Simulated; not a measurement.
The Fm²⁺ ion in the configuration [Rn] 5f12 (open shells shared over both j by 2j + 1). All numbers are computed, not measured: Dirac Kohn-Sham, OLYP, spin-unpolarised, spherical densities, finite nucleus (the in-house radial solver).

```
Z 100
configuration [Rn] 5f12
relativity Dirac
functional optx,lyp
spin unpolarised
j_filling average
nucleus finite rms 5.8852 fm
c 137.035999084
```

Wanted: the number of electrons inside radius r (solid) and the radial density 4πr²ρ (dashed).

The count levels off at 98 electrons. Half of them lie within 0.320 bohr, 90 % within 1.23 bohr and 99 % within 2.34 bohr. The radial density has minima at 0.0160, 0.0652 and 0.183 bohr, where the count stands at 2.1, 10.8 and 30.2; these part the shells that the density resolves.

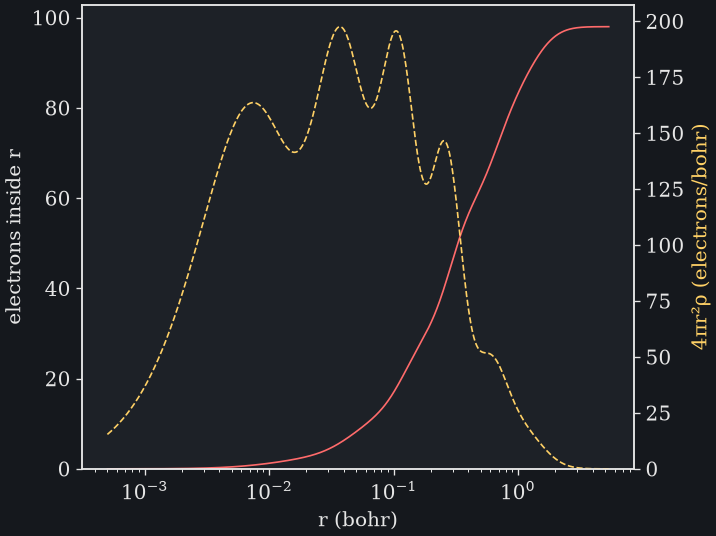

Cost: the run behind this took 0.19 s (wall time) on one thread (processor not recorded).
